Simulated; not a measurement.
# H5NSi: the cost of one run

Method: PBE0-D4/def2-SVP; program: unnamed code, Gaussian basis.

16 further runs of the same task are left out: 16 set aside as unsound or not needed.

### Step 1. Starting geometry

The first end: 7 atoms, charge 0, spin multiplicity 1.

Atoms are counted from 1 here; the program's logs count them from 0.

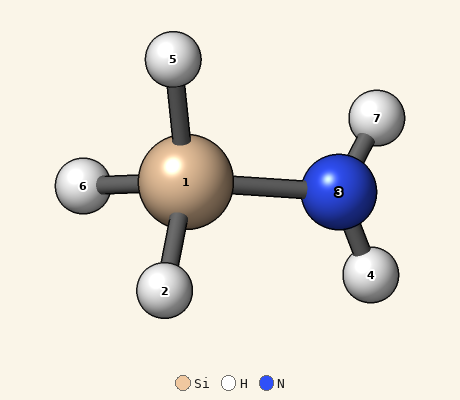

Start geometry, drawn with silicon light orange, hydrogen white, nitrogen blue; atoms are numbered from 1 in the order of the file.

As a file:

```mol
H5NSi
  3D, bonds by distance, orders not assigned

  7  6  0  0  0  0  0  0  0  0999 V2000
   -0.4914   -0.3290    0.2914 Si  0  0
   -0.1114   -0.7406    1.6675 H   0  0
    0.7750    0.6512   -0.3365 N   0  0
    1.7285    0.3320   -0.2768 H   0  0
   -1.7312    0.4893    0.3168 H   0  0
   -0.7964   -1.5741   -0.4762 H   0  0
    0.6270    1.1715   -1.1862 H   0  0
  1  2  8  0
  1  3  8  0
  1  5  8  0
  1  6  8  0
  3  4  8  0
  3  7  8  0
M  END
```

The second end:

```xyz
7
H5NSi
Si   -0.68324    0.12540   -0.51751
H     0.81072   -1.07458    2.09004
N     0.21225    1.21446   -1.25824
H     1.16122   -0.45261    1.86789
H    -1.61284    0.58659    0.53270
H    -0.75087   -1.34826   -0.72827
H     0.86275    0.94920   -1.98661
```

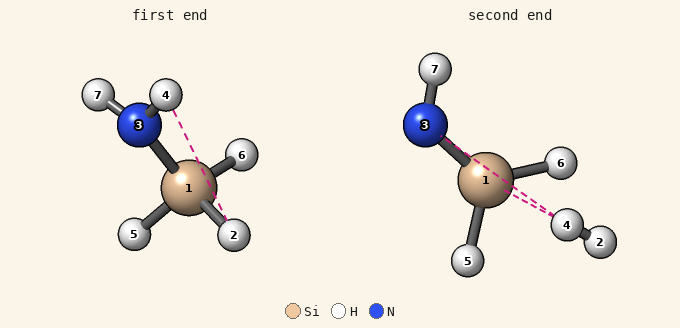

The two ends; dashed lines mark the contacts followed along the path.

### Step 2. The band at PBE0-D4/def2-SVP

The input, neb/in.yaml:

```yaml
crystal:
  periodic: [false, false, false]
  atoms:
    - {symbol: Si, position_ang: [-0.491397, -0.328987, 0.291354]}
    - {symbol: H, position_ang: [-0.111398, -0.740648, 1.667466]}
    - {symbol: N, position_ang: [0.774953, 0.651167, -0.336497]}
    - {symbol: H, position_ang: [1.728474, 0.331963, -0.276751]}
    - {symbol: H, position_ang: [-1.731238, 0.489344, 0.316830]}
    - {symbol: H, position_ang: [-0.796363, -1.574102, -0.476174]}
    - {symbol: H, position_ang: [0.626969, 1.171462, -1.186229]}
basis:
  gaussian: {orbitals: def2-SVP}
hamiltonian: {xc: pbe0, dispersion: d4}
neb:
  images: 5
  climbing: true
  max_iterations: 40
  initial_path: idpp
  final_atoms:
    - {symbol: Si, position_ang: [-0.683239, 0.125403, -0.517508]}
    - {symbol: H, position_ang: [0.810724, -1.074582, 2.090044]}
    - {symbol: N, position_ang: [0.212248, 1.214457, -1.258240]}
    - {symbol: H, position_ang: [1.161219, -0.452612, 1.867892]}
    - {symbol: H, position_ang: [-1.612837, 0.586594, 0.532695]}
    - {symbol: H, position_ang: [-0.750869, -1.348264, -0.728272]}
    - {symbol: H, position_ang: [0.862753, 0.949204, -1.986611]}
```

Command:

```sh
$ dft run in.yaml --threads 2 --pin off --events-out ev --progress --plain --max-ram 4352MiB
```

**Question.** How long does this run take on 2 threads of Intel Xeon Platinum 8375C at 2.90GHz, shared host?

About 1.8 min.
